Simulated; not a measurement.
**C2H3AlF2: geometry relaxation**

The run: geometry relaxation of C2H3AlF2, SMILES C=[CH][Al]([F])[F]. Method and program: HF/STO-3G, RHF.

The geometry comes from this level: PBE0-D4/def2-TZVP. Figures and captions count atoms from 1; the log counts them from 0 in places.

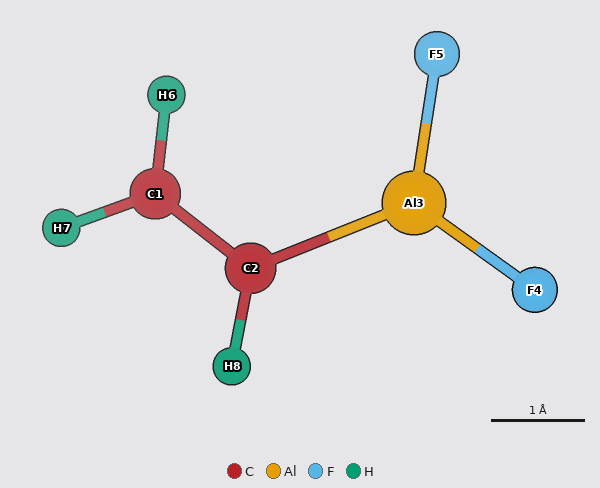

The structure as given in the input (ball-and-stick view, seen on its broad side; atoms are numbered from 1 in the order of the input). Sticks mark near contacts. Bond lengths as drawn: Al–C 1.92 Å, Al–F 1.64 Å, C–C 1.33 Å and C–H 1.09 Å.

## Input file
```yaml
crystal:
  periodic: [false, false, false]
  atoms:
    - {symbol: C, position_ang: [0.445300, 0.001300, 1.323800]}
    - {symbol: C, position_ang: [-0.228200, -0.569400, 0.322600]}
    - {symbol: Al, position_ang: [-0.280600, 0.251400, -1.407900]}
    - {symbol: F, position_ang: [-1.090500, -0.401900, -2.677800]}
    - {symbol: F, position_ang: [0.509600, 1.669800, -1.660300]}
    - {symbol: H, position_ang: [0.981300, 0.938700, 1.198400]}
    - {symbol: H, position_ang: [0.494600, -0.438800, 2.317600]}
    - {symbol: H, position_ang: [-0.739400, -1.508200, 0.528100]}
basis:
  gaussian: {orbitals: STO-3G}
hamiltonian: {xc: hf}
relax: {f_tol: 0.002}
output: {orbitals: {seedname: orbitals}}
```

Machine: 1 thread of AMD EPYC (Zen 5), 16 GiB of memory available, shared host.

Run as:
```bash
dft run input.yaml --threads 1 --pin off --max-ram 3480MiB --events-out events.jsonl --progress --plain --runs-dir runs
```

## The program's output
```
The last accepted step is kept in runs//last_step.txt (removed where the run ends without a failure and the disk answers)
Functional definition: HF
  name "HF"
  exchange = exact_x
  correlation = 0
453 factors; integrals over basis functions are off by at most 2.1e-5 eV
mean field evaluation 1: about -13920.7197 eV, gradient 2.7e1 eV
mean field evaluation 2: about -13920.7713 eV, gradient 2.7e1 eV
mean field evaluation 4: about -13924.0244 eV, gradient 2.0e0 eV
mean field evaluation 8: about -13924.0423 eV, gradient 3.6e-2 eV
mean field -13924.04232923 eV, -511.6991175444 hartree, gradient 2.7e-5 eV, S^2 0.000000; 0 other end points of the search recorded, 0 dependent functions left out
the calculation of the forces begins
reference -13924.04232923 eV, -511.6991175444 hartree; 23, 23 occupied and 9, 9 virtual orbitals, 453 factors
relax step   1: F+E_penalty+E_count = -13924.04232923 eV  Δ(F+E_penalty+E_count) = +0.000e0 eV  max|allowed force component| = 1.336e0 eV/Å  Δτ_max = 0.0000 Å  (24 SCF iters, accepted)
these checks for a lower state are left out or cut short: starts, cluster_reference, orbital_swaps, neighbouring_geometries, increment
453 factors; integrals over basis functions are off by at most 2.0e-5 eV
mean field evaluation 16: about -13924.1418 eV, gradient 8.5e-6 eV
mean field -13924.14175822 eV, -511.7027714925 hartree, gradient 8.5e-6 eV, S^2 0.000000; 0 other end points of the search recorded, 0 dependent functions left out
the calculation of the forces begins
reference -13924.14175822 eV, -511.7027714925 hartree; 23, 23 occupied and 9, 9 virtual orbitals, 453 factors
relax step   2: F+E_penalty+E_count = -13924.14175822 eV  Δ(F+E_penalty+E_count) = -9.943e-2 eV  max|allowed force component| = 6.885e-1 eV/Å  Δτ_max = 0.0403 Å  (25 SCF iters, accepted)
these checks for a lower state are left out or cut short: starts, cluster_reference, orbital_swaps, neighbouring_geometries, increment
453 factors; integrals over basis functions are off by at most 1.9e-5 eV
mean field -13924.15990124 eV, -511.7034382360 hartree, gradient 7.9e-6 eV, S^2 0.000000; 0 other end points of the search recorded, 0 dependent functions left out
the calculation of the forces begins
reference -13924.15990124 eV, -511.7034382360 hartree; 23, 23 occupied and 9, 9 virtual orbitals, 453 factors
relax step   3: F+E_penalty+E_count = -13924.15990124 eV  Δ(F+E_penalty+E_count) = -1.814e-2 eV  max|allowed force component| = 7.903e-2 eV/Å  Δτ_max = 0.0289 Å  (25 SCF iters, accepted)
these checks for a lower state are left out or cut short: starts, cluster_reference, orbital_swaps, neighbouring_geometries, increment
453 factors; integrals over basis functions are off by at most 1.9e-5 eV
mean field -13924.15906329 eV, -511.7034074420 hartree, gradient 9.2e-6 eV, S^2 0.000000; 0 other end points of the search recorded, 0 dependent functions left out
the calculation of the forces begins
reference -13924.15906329 eV, -511.7034074420 hartree; 23, 23 occupied and 9, 9 virtual orbitals, 453 factors
relax step   4: F+E_penalty+E_count = -13924.15906329 eV  Δ(F+E_penalty+E_count) = +8.379e-4 eV  max|allowed force component| = 1.732e-1 eV/Å  Δτ_max = 0.0120 Å  (24 SCF iters, rejected (line search))
these checks for a lower state are left out or cut short: starts, cluster_reference, orbital_swaps, neighbouring_geometries, increment
453 factors; integrals over basis functions are off by at most 1.9e-5 eV
mean field evaluation 32: about -13924.1010 eV, gradient 2.4e-1 eV
mean field -13924.16030592 eV, -511.7034531077 hartree, gradient 8.9e-6 eV, S^2 0.000000; 0 other end points of the search recorded, 0 dependent functions left out
the calculation of the forces begins
reference -13924.16030592 eV, -511.7034531077 hartree; 23, 23 occupied and 9, 9 virtual orbitals, 453 factors
relax step   5: F+E_penalty+E_count = -13924.16030592 eV  Δ(F+E_penalty+E_count) = -4.047e-4 eV  max|allowed force component| = 3.539e-2 eV/Å  Δτ_max = 0.0058 Å  (25 SCF iters, accepted)
these checks for a lower state are left out or cut short: starts, cluster_reference, orbital_swaps, neighbouring_geometries, increment
453 factors; integrals over basis functions are off by at most 1.9e-5 eV
mean field -13924.16067337 eV, -511.7034666112 hartree, gradient 8.9e-6 eV, S^2 0.000000; 0 other end points of the search recorded, 0 dependent functions left out
the calculation of the forces begins
reference -13924.16067337 eV, -511.7034666112 hartree; 23, 23 occupied and 9, 9 virtual orbitals, 453 factors
relax step   6: F+E_penalty+E_count = -13924.16067337 eV  Δ(F+E_penalty+E_count) = -3.674e-4 eV  max|allowed force component| = 2.962e-2 eV/Å  Δτ_max = 0.0143 Å  (25 SCF iters, accepted)
these checks for a lower state are left out or cut short: starts, cluster_reference, orbital_swaps, neighbouring_geometries, increment
453 factors; integrals over basis functions are off by at most 1.8e-5 eV
mean field -13924.16077208 eV, -511.7034702386 hartree, gradient 8.9e-6 eV, S^2 0.000000; 0 other end points of the search recorded, 0 dependent functions left out
the calculation of the forces begins
reference -13924.16077208 eV, -511.7034702386 hartree; 23, 23 occupied and 9, 9 virtual orbitals, 453 factors
relax step   7: F+E_penalty+E_count = -13924.16077208 eV  Δ(F+E_penalty+E_count) = -9.871e-5 eV  max|allowed force component| = 3.247e-3 eV/Å  Δτ_max = 0.0086 Å  (25 SCF iters, accepted)
these checks for a lower state are left out or cut short: starts, cluster_reference, orbital_swaps, neighbouring_geometries, increment
453 factors; integrals over basis functions are off by at most 1.8e-5 eV
mean field -13924.16077414 eV, -511.7034703146 hartree, gradient 8.9e-6 eV, S^2 0.000000; 0 other end points of the search recorded, 0 dependent functions left out
the calculation of the forces begins
reference -13924.16077414 eV, -511.7034703146 hartree; 23, 23 occupied and 9, 9 virtual orbitals, 453 factors
relax step   8: F+E_penalty+E_count = -13924.16077414 eV  Δ(F+E_penalty+E_count) = -2.068e-6 eV  max|allowed force component| = 8.021e-4 eV/Å  Δτ_max = 0.0012 Å  (25 SCF iters, accepted)
453 factors; integrals over basis functions are off by at most 1.8e-5 eV
mean field evaluation 64: about -13924.1608 eV, gradient 1.2e-4 eV
```

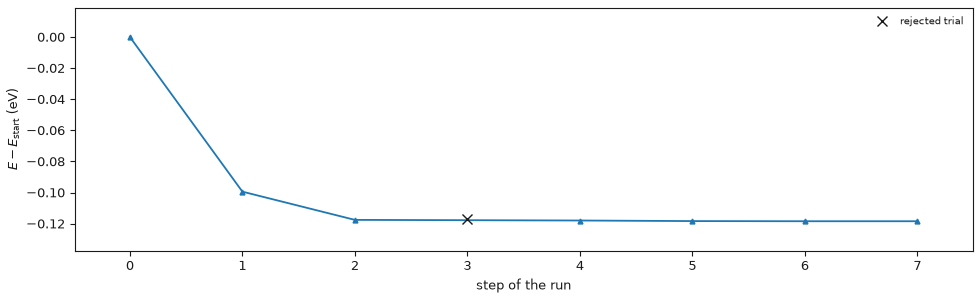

Progress of the relaxation, step by step (the first geometry is step 0 here and step 1 in the log).

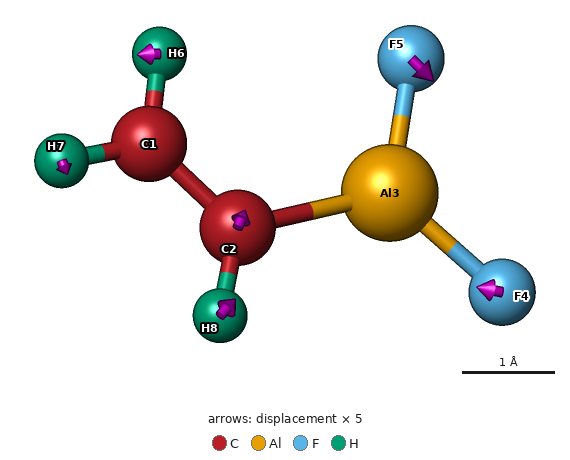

The starting structure with the displacements as pink arrows, magnified 5 times (ball-and-stick view, seen at a tilt). The two geometries are laid on each other by the best rigid fit. After 7 geometry steps the energy has fallen by 0.118 eV. The largest force component goes from 1.3 to 0.0008 eV/Å. The line search rejected the trial step at point 3 (counted from 0) and went back. The atom that moves furthest after the best rigid fit is F5 (0.072 Å). Largest moves by element: F 0.072 Å, H 0.060 Å, C 0.050 Å, Al 0.013 Å. Among the contacts that change: C2–Al3 1.916 → 1.873 Å, Al3–F4 1.642 → 1.603 Å, C1–C2 1.335 → 1.312 Å. Among the angles that change: C1–C2–Al3 120.5° → 123.8°. (Atoms are counted from 1 in the order of the input.)

```
mean field -13924.16077414 eV, -511.7034703146 hartree, gradient 8.9e-6 eV, S^2 0.000000; 1 other end points of the search recorded, 0 dependent functions left out
the calculation of the forces begins
reference -13924.16077414 eV, -511.7034703146 hartree; 23, 23 occupied and 9, 9 virtual orbitals, 453 factors
Total energy: -13924.16077414 eV, -511.7034703146 hartree
Atom 0 at     0.438038    -0.008508     1.320961 Å, force    -0.000090     0.000802    -0.000179 eV/Å
Atom 1 at    -0.208149    -0.527776     0.304188 Å, force    -0.000103    -0.000630     0.000237 eV/Å
Atom 2 at    -0.275022     0.254281    -1.396250 Å, force    -0.000050    -0.000241    -0.000090 eV/Å
Atom 3 at    -1.075416    -0.406641    -2.617844 Å, force    -0.000136    -0.000231    -0.000013 eV/Å
Atom 4 at     0.473118     1.636178    -1.713169 Å, force     0.000144     0.000296     0.000146 eV/Å
Atom 5 at     0.988040     0.923669     1.250819 Å, force     0.000264     0.000126     0.000108 eV/Å
Atom 6 at     0.474509    -0.464199     2.304299 Å, force    -0.000061    -0.000490    -0.000015 eV/Å
Atom 7 at    -0.723019    -1.464104     0.491496 Å, force     0.000032     0.000367    -0.000195 eV/Å
Dipole moment:    -0.011611    -0.085845     0.127845 e Å
```

## Trajectory as extended XYZ (Å, eV, eV/Å), 8 frames, from step=1 to step=8
```
8
Properties=species:S:1:pos:R:3:forces:R:3 step=1 energy=-13924.04233
C     0.4453    0.0013    1.3238   -1.0283  -1.0386  -1.2046
C    -0.2282   -0.5694    0.3226    0.8860   1.3195   0.2291
Al   -0.2806    0.2514   -1.4079   -0.0068   0.1797  -0.3632
F    -1.0905   -0.4019   -2.6778    0.7565   0.6409   1.1275
F     0.5096    1.6698   -1.6603   -0.7683  -1.3356   0.1620
H     0.9813    0.9387    1.1984   -0.0470  -0.1419   0.1231
H     0.4946   -0.4388    2.3176    0.0939   0.2098  -0.1103
H    -0.7394   -1.5082    0.5281    0.1141   0.1662   0.0364
8
Properties=species:S:1:pos:R:3:forces:R:3 step=2 energy=-13924.14176
C     0.4372   -0.0046    1.3112   -0.0404  -0.0867   0.0160
C    -0.2165   -0.5439    0.3105   -0.0255   0.0968  -0.2582
Al   -0.2773    0.2488   -1.3924   -0.0028   0.2549  -0.4987
F    -1.0812   -0.4074   -2.6390    0.3947   0.3452   0.5690
F     0.4950    1.6495   -1.6668   -0.4014  -0.6885   0.0680
H     0.9800    0.9288    1.2121    0.0209   0.0009   0.0731
H     0.4830   -0.4484    2.2994    0.0432   0.0600   0.0266
H    -0.7280   -1.4798    0.5093    0.0114   0.0174   0.0043
8
Properties=species:S:1:pos:R:3:forces:R:3 step=3 energy=-13924.15990
C     0.4389   -0.0074    1.3130   -0.0560   0.0015  -0.0089
C    -0.2122   -0.5348    0.3030    0.0340   0.0246   0.0227
Al   -0.2767    0.2499   -1.3954    0.0134  -0.0123   0.0790
F    -1.0744   -0.4020   -2.6221   -0.0159  -0.0040  -0.0461
F     0.4797    1.6323   -1.6843    0.0055   0.0346  -0.0534
H     0.9833    0.9274    1.2333    0.0138  -0.0108  -0.0065
H     0.4796   -0.4525    2.3009    0.0052  -0.0184   0.0016
H    -0.7261   -1.4700    0.4961    0.0001  -0.0152   0.0115
8
Properties=species:S:1:pos:R:3:forces:R:3 step=4 energy=-13924.15906 accepted=F
C     0.4296   -0.0026    1.3185    0.1732  -0.0922  -0.0374
C    -0.2143   -0.5299    0.3044   -0.0310   0.0178   0.0098
Al   -0.2783    0.2532   -1.3953    0.0181  -0.0225   0.0567
F    -1.0693   -0.4074   -2.6222   -0.0131   0.0015  -0.0301
F     0.4746    1.6359   -1.6936   -0.0001   0.0254  -0.0351
H     0.9929    0.9210    1.2367   -0.0734   0.0345   0.0237
H     0.4817   -0.4595    2.3007   -0.0527   0.0261   0.0079
H    -0.7248   -1.4678    0.4952   -0.0210   0.0094   0.0046
8
Properties=species:S:1:pos:R:3:forces:R:3 step=5 energy=-13924.16031
C     0.4372   -0.0070    1.3148   -0.0010  -0.0002   0.0068
C    -0.2119   -0.5337    0.3037    0.0018   0.0049  -0.0008
Al   -0.2765    0.2511   -1.3950    0.0062  -0.0075   0.0354
F    -1.0739   -0.4028   -2.6220    0.0012   0.0086  -0.0135
F     0.4786    1.6339   -1.6898   -0.0072   0.0063  -0.0351
H     0.9847    0.9259    1.2350    0.0015  -0.0031   0.0047
H     0.4792   -0.4549    2.3014   -0.0025  -0.0059   0.0013
H    -0.7254   -1.4695    0.4965   -0.0001  -0.0032   0.0011
8
Properties=species:S:1:pos:R:3:forces:R:3 step=6 energy=-13924.16067
C     0.4366   -0.0075    1.3185    0.0296  -0.0024   0.0086
C    -0.2101   -0.5304    0.3042   -0.0126  -0.0058  -0.0054
Al   -0.2758    0.2533   -1.3955    0.0024  -0.0052   0.0077
F    -1.0742   -0.4049   -2.6200    0.0031   0.0061   0.0005
F     0.4753    1.6357   -1.7036   -0.0064  -0.0035  -0.0106
H     0.9872    0.9240    1.2433   -0.0081   0.0023   0.0073
H     0.4769   -0.4604    2.3031   -0.0070   0.0026  -0.0020
H    -0.7238   -1.4669    0.4945   -0.0010   0.0059  -0.0062
8
Properties=species:S:1:pos:R:3:forces:R:3 step=7 energy=-13924.16077
C     0.4379   -0.0084    1.3206    0.0003  -0.0008   0.0017
C    -0.2084   -0.5282    0.3043   -0.0010   0.0001  -0.0032
Al   -0.2749    0.2542   -1.3960   -0.0011  -0.0011   0.0004
F    -1.0753   -0.4064   -2.6179    0.0003   0.0004  -0.0006
F     0.4735    1.6361   -1.7120   -0.0001   0.0000  -0.0008
H     0.9878    0.9238    1.2497    0.0005   0.0002   0.0009
H     0.4749   -0.4636    2.3042   -0.0004  -0.0005   0.0005
H    -0.7233   -1.4646    0.4916    0.0016   0.0017   0.0013
8
Properties=species:S:1:pos:R:3:forces:R:3 step=8 energy=-13924.16077
C     0.4380   -0.0085    1.3210   -0.0001   0.0008  -0.0002
C    -0.2081   -0.5278    0.3042   -0.0001  -0.0006   0.0002
Al   -0.2750    0.2543   -1.3962   -0.0001  -0.0002  -0.0001
F    -1.0754   -0.4066   -2.6178   -0.0001  -0.0002   0.0000
F     0.4731    1.6362   -1.7132    0.0001   0.0003   0.0001
H     0.9880    0.9237    1.2508    0.0003   0.0001   0.0001
H     0.4745   -0.4642    2.3043   -0.0001  -0.0005   0.0000
H    -0.7230   -1.4641    0.4915    0.0000   0.0004  -0.0002
```

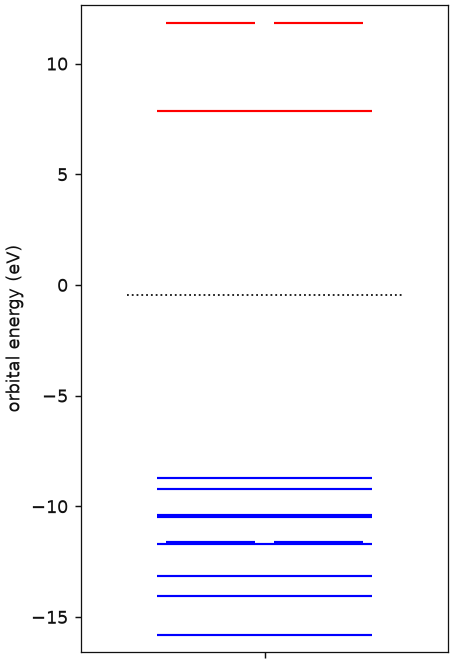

Orbital energies near the frontier; the dotted line parts filled from empty levels, and levels within 0.02 eV of each other stand side by side. Highest filled −8.72 eV, lowest empty 7.84 eV, 16.56 eV apart.

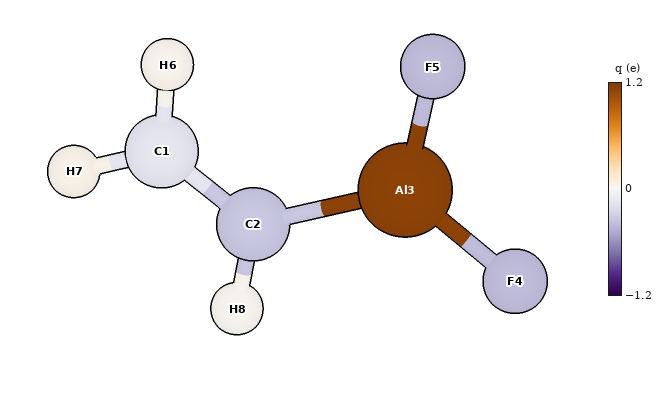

Mulliken charges, as the colour of each atom (ball-and-stick view, seen at a tilt; atoms are numbered from 1 in the order of the input; Mulliken charges depend strongly on the basis). By element: C −0.33 to −0.14, Al +1.13, F −0.39 and H +0.03 to +0.05 e.

## Results in brief

| quantity | value |
| --- | --- |
| outcome | converged |
| total energy | −511.703470 hartree |
| basis functions | 32 |
| largest force | 0.001 eV/Å |
| SCF solution under orbital rotations | stable |
| HOMO | −8.72 eV |
| LUMO | 7.84 eV |
| dipole moment | 0.74 D |
| wall time | 2.9 s |
| peak memory | 0.12 GiB |
